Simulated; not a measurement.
Nudged elastic band, with input and output: ZrNH₂Cl₂F₂ (part 2 of 2)

Continued. System: ZrNH₂Cl₂F₂, multiplicity 2. Method: UHF/def2-SVP. It belongs to a series of runs on one base structure; here: band between the two ends.

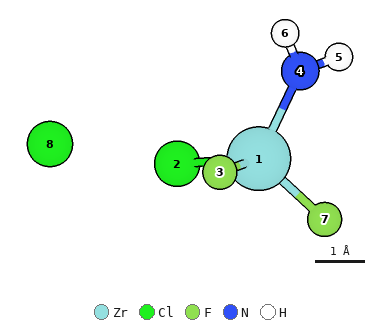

Figure 1. The structure as given in the input (ball-and-stick view, seen at a tilt; atoms are numbered from 1 in the order of the input). Sticks mark near contacts.

**The last band as extended XYZ, continued**
```
8
Properties=species:S:1:pos:R:3:forces:R:3 image=2 energy=-33192.12880
Zr   -0.0300    0.0593   -0.0456   -0.0028   0.0087   0.0036
Cl   -0.0730    0.0954    2.3485    0.0012  -0.0021  -0.0255
F     1.7855    0.1237   -0.6183   -0.0129   0.0063  -0.0250
N    -0.9681    1.6844   -0.7703   -0.0067  -0.0068  -0.0051
H    -1.9537    1.7548   -0.9656    0.0066  -0.0064  -0.0132
H    -0.5444    2.5792   -0.9546    0.0086  -0.0060  -0.0130
F    -0.9791   -1.4809   -0.6417    0.0010   0.0145  -0.0264
Cl    0.0750   -0.1559    5.6480    0.0049  -0.0082   0.1045
8
Properties=species:S:1:pos:R:3:forces:R:3 image=3 energy=-33191.60470
Zr   -0.0134    0.0291   -0.0940   -0.1563   0.2605   2.0001
Cl   -0.0835    0.1259    2.4698   -0.0154   0.0562  -2.7133
F     1.8607    0.0811   -0.4731   -0.4644  -0.0143  -0.1965
N    -0.9676    1.6874   -0.7703    0.1354  -0.2330   0.0650
H    -1.9642    1.7974   -0.8986    0.1180  -0.1783  -0.0124
H    -0.5611    2.6058   -0.8837    0.0933  -0.1891  -0.0153
F    -0.9890   -1.5682   -0.4863    0.2414   0.3922  -0.1982
Cl    0.0302   -0.0984    5.1366    0.0480  -0.0942   1.0707
8
Properties=species:S:1:pos:R:3:forces:R:3 image=4 energy=-33188.69572
Zr    0.0093   -0.0084   -0.4268   -0.0184   0.0244   0.0092
Cl   -0.0761    0.1069    2.9113   -0.0056   0.0113  -0.0554
F     1.9342    0.0841   -0.4481    0.0251  -0.0022   0.0025
N    -0.9909    1.7298   -0.7746    0.0005  -0.0040  -0.0105
H    -1.9858    1.8357   -0.8876   -0.0039  -0.0057   0.0047
H    -0.5779    2.6428   -0.8722    0.0063   0.0080   0.0010
F    -1.0330   -1.6292   -0.4613   -0.0097  -0.0213   0.0006
Cl    0.0324   -0.1017    4.9597    0.0057  -0.0106   0.0479
8
Properties=species:S:1:pos:R:3:forces:R:3 image=5 energy=-33188.75496
Zr    0.0451   -0.0569   -0.6831    0.0026  -0.0013  -0.0085
Cl   -0.3768    0.6105    3.3123   -0.0118   0.0196   0.0183
F     1.9694    0.0538   -0.5356    0.0004  -0.0019  -0.0032
N    -0.9840    1.7070   -0.7935    0.0066  -0.0126  -0.0023
H    -1.9842    1.8113   -0.8435   -0.0009   0.0058   0.0005
H    -0.5836    2.6303   -0.8246   -0.0041   0.0032   0.0005
F    -0.9989   -1.6803   -0.5760    0.0008  -0.0019  -0.0031
Cl    0.2251   -0.4157    4.9445    0.0066  -0.0110  -0.0022
8
Properties=species:S:1:pos:R:3:forces:R:3 image=6 energy=-33188.77346
Zr    0.0425   -0.0578   -0.5760    0.0001  -0.0012   0.0031
Cl   -0.5862    0.9186    3.6768   -0.0039   0.0062   0.0097
F     1.9673    0.0460   -0.4217   -0.0013   0.0003   0.0046
N    -0.9749    1.6983   -0.8250    0.0026  -0.0017  -0.0025
H    -1.9728    1.8039   -0.9066    0.0000   0.0005  -0.0021
H    -0.5694    2.6172   -0.8949   -0.0014   0.0002  -0.0021
F    -1.0041   -1.6784   -0.4428    0.0006   0.0013   0.0045
Cl    0.4097   -0.6878    4.3907    0.0035  -0.0057  -0.0153
8
Properties=species:S:1:pos:R:3:forces:R:3 image=7 energy=-33188.79151
Zr    0.0244   -0.0267   -0.3893    0.0000   0.0008   0.0031
Cl   -0.5940    0.9327    3.9016    0.0001  -0.0009   0.0036
F     1.9361    0.1031   -0.1245   -0.0005   0.0010   0.0044
N    -0.9673    1.6853   -0.9044   -0.0021   0.0005  -0.0015
H    -1.9584    1.7775   -1.0556    0.0008  -0.0005  -0.0021
H    -0.5566    2.5931   -1.0487    0.0014  -0.0005  -0.0022
F    -1.0388   -1.6231   -0.1385   -0.0005   0.0010   0.0050
Cl    0.4668   -0.7819    3.7598    0.0008  -0.0013  -0.0103
8
Properties=species:S:1:pos:R:3:forces:R:3 image=8 energy=-33188.79686
Zr   -0.0451    0.0955   -0.2117   -0.0060   0.0164  -0.0064
Cl   -0.3931    0.7432    4.1368   -0.0005   0.0040   0.0032
F     1.8369    0.2985    0.1892    0.0007   0.0021   0.0003
N    -0.9746    1.6837   -1.1034   -0.0254  -0.0166  -0.0023
H    -1.9421    1.7316   -1.3796    0.0246  -0.0067   0.0090
H    -0.5494    2.5615   -1.3517    0.0096   0.0092  -0.0010
F    -1.1283   -1.4715    0.1270   -0.0038  -0.0043   0.0003
Cl    0.5078   -0.9825    3.5939    0.0008  -0.0040  -0.0031
```

The run was set up as follows.

**Input**
```yaml
crystal:
  periodic: [false, false, false]
  atoms:
    - { symbol: Zr, position_ang: [-0.013973, 0.00862, -0.12747] }
    - { symbol: Cl, position_ang: [0.005037, -0.166389, 2.265458] }
    - { symbol: F, position_ang: [1.780515, 0.136587, -0.751044] }
    - { symbol: "N", position_ang: [-0.968942, 1.677234, -0.719817] }
    - { symbol: H, position_ang: [-1.954697, 1.763116, -0.907812] }
    - { symbol: H, position_ang: [-0.543391, 2.579463, -0.858268] }
    - { symbol: F, position_ang: [-0.966783, -1.474964, -0.846505] }
    - { symbol: Cl, position_ang: [-0.025565, 0.136332, 5.945859] }
magnetization:
  spin_polarized: true
  initial_magnetization: 1
basis:
  gaussian: { orbitals: def2-SVP }
hamiltonian:
  xc: hf
neb:
  order_check: false
  images: 7
  f_tol: 0.05
  max_iterations: 60
  final_atoms:
    - { symbol: Zr, position_ang: [-0.04509647, 0.09545072, -0.21172517] }
    - { symbol: Cl, position_ang: [-0.39305134, 0.74319694, 4.13681828] }
    - { symbol: F, position_ang: [1.83688951, 0.29853465, 0.18921656] }
    - { symbol: "N", position_ang: [-0.97457583, 1.68368822, -1.10337251] }
    - { symbol: H, position_ang: [-1.9420767, 1.73157898, -1.37961706] }
    - { symbol: H, position_ang: [-0.5493709, 2.56153034, -1.35174011] }
    - { symbol: F, position_ang: [-1.12834904, -1.47145882, 0.12696395] }
    - { symbol: Cl, position_ang: [0.50783176, -0.98252202, 3.59385706] }
  initial_path:
    images:
      - { positions_ang: [[-0.013973, 0.00862, -0.12747], [0.005037, -0.166389, 2.265458], [1.780515, 0.136587, -0.751044], [-0.968942, 1.677234, -0.719817], [-1.954697, 1.763116, -0.907812], [-0.543391, 2.579463, -0.858268], [-0.966783, -1.474964, -0.846505], [-0.025565, 0.136332, 5.945859]] }
      - { positions_ang: [[-0.01056406, 0.00678981, -0.09603634], [0.00408522, -0.12630631, 2.39115711], [1.80198361, 0.10315996, -0.72880542], [-0.98707774, 1.7096113, -0.72292613], [-1.98146022, 1.76043401, -0.93448943], [-0.537778, 2.61649216, -0.8438766], [-0.9584525, -1.50936253, -0.80107788], [-0.01853532, 0.0991806, 5.7364557]] }
      - { positions_ang: [[-0.00715512, 0.00495963, -0.06460268], [0.00313344, -0.08622362, 2.51685621], [1.82345223, 0.06973293, -0.70656685], [-1.00521348, 1.7419886, -0.72603526], [-2.00822344, 1.75775202, -0.96116686], [-0.53216499, 2.65352132, -0.8294852], [-0.950122, -1.54376107, -0.75565076], [-0.01150564, 0.06202919, 5.5270524]] }
      - { positions_ang: [[-0.00374618, 0.00312944, -0.03316902], [0.00218166, -0.04614093, 2.64255532], [1.84492084, 0.03630589, -0.68432827], [-1.02334922, 1.7743659, -0.72914439], [-2.03498666, 1.75507003, -0.98784429], [-0.52655199, 2.69055048, -0.8150938], [-0.9417915, -1.5781596, -0.71022364], [-0.00447596, 0.02487779, 5.3176491]] }
      - { positions_ang: [[-0.00033724, 0.00129926, -0.00173536], [0.00122988, -0.00605825, 2.76825442], [1.86638946, 0.00287886, -0.66208969], [-1.04148495, 1.8067432, -0.73225352], [-2.06174988, 1.75238804, -1.01452172], [-0.52093898, 2.72757964, -0.8007024], [-0.933461, -1.61255814, -0.66479652], [0.00255372, -0.01227361, 5.1082458]] }
      - { positions_ang: [[-0.01152705, 0.02483712, -0.05423281], [-0.09734043, 0.18125555, 3.11039539], [1.85901447, 0.0767928, -0.44926313], [-1.02475767, 1.77597946, -0.82503327], [-2.03183158, 1.74718577, -1.10579556], [-0.52804696, 2.68606731, -0.93846183], [-0.98218301, -1.57728331, -0.46685641], [0.12887323, -0.25483571, 4.72964861]] }
      - { positions_ang: [[-0.02271686, 0.04837499, -0.10673026], [-0.19591073, 0.36856935, 3.45253635], [1.85163948, 0.15070675, -0.23643657], [-1.00803039, 1.74521571, -0.91781302], [-2.00191329, 1.74198351, -1.19706939], [-0.53515494, 2.64455499, -1.07622125], [-1.03090502, -1.54200848, -0.26891629], [0.25519274, -0.49739782, 4.35105143]] }
      - { positions_ang: [[-0.03390666, 0.07191285, -0.15922772], [-0.29448103, 0.55588315, 3.79467732], [1.8442645, 0.2246207, -0.02361001], [-0.99130311, 1.71445196, -1.01059277], [-1.97199499, 1.73678124, -1.28834322], [-0.54226292, 2.60304266, -1.21398068], [-1.07962703, -1.50673365, -0.07097617], [0.38151225, -0.73995992, 3.97245424]] }
      - { positions_ang: [[-0.04509647, 0.09545072, -0.21172517], [-0.39305134, 0.74319694, 4.13681828], [1.83688951, 0.29853465, 0.18921656], [-0.97457583, 1.68368822, -1.10337251], [-1.9420767, 1.73157898, -1.37961706], [-0.5493709, 2.56153034, -1.35174011], [-1.12834904, -1.47145882, 0.12696395], [0.50783176, -0.98252202, 3.59385706]] }
```

Command:
```bash
dft run input.yaml --threads 4 --pin off --max-ram 5120MiB --backend cpu --events-out ev --progress --plain --runs-dir out
```

**Summary**

```csv
quantity,value
outcome,converged
"highest image above the start",3.452 eV
"highest image above the end",0.101 eV
hardware,"4 threads of Arm Neoverse V2, 24 GiB of memory available, shared host"
wall time,11 min (CPU time 42 min)
peak memory,0.41 GiB
```

Whether the highest image is a saddle point, and of what order, was not checked.
